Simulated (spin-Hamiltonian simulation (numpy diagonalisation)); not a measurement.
# Powder EPR of V²⁺ at 9.8 GHz

The curve is the simulated first-derivative EPR signal of V²⁺ in a powder at 9.8 GHz. The parameters are chosen ones, not those of a real sample.

Parameters: spin S = 3/2; g = 1.9623, 1.9632 and 1.9595 along x, y and z; D = −150 MHz; A(⁵¹V) = −261 MHz; four neighbouring Na atoms with an isotropic coupling of 30.3 MHz and a dipolar one of 0.790 MHz to ²³Na; line width 1.5 mT from peak to peak.

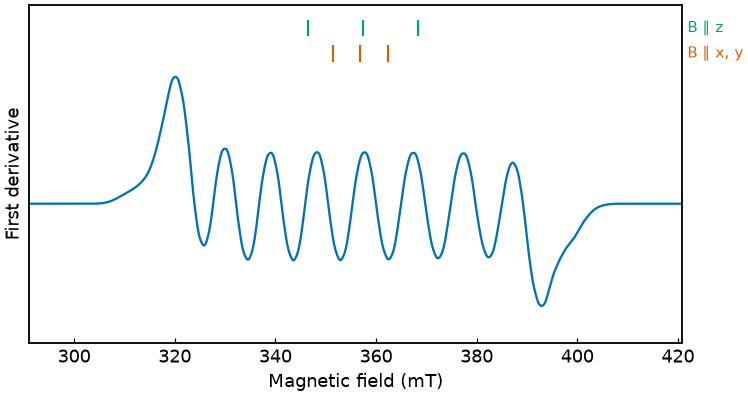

The marks above the curve show where single crystallites absorb with the field along the named axis, hyperfine splitting left out, without the splitting by neighbouring nuclei. The ⁵¹V nucleus (spin 7/2) splits each transition into 8 lines about 9.5 mT apart.
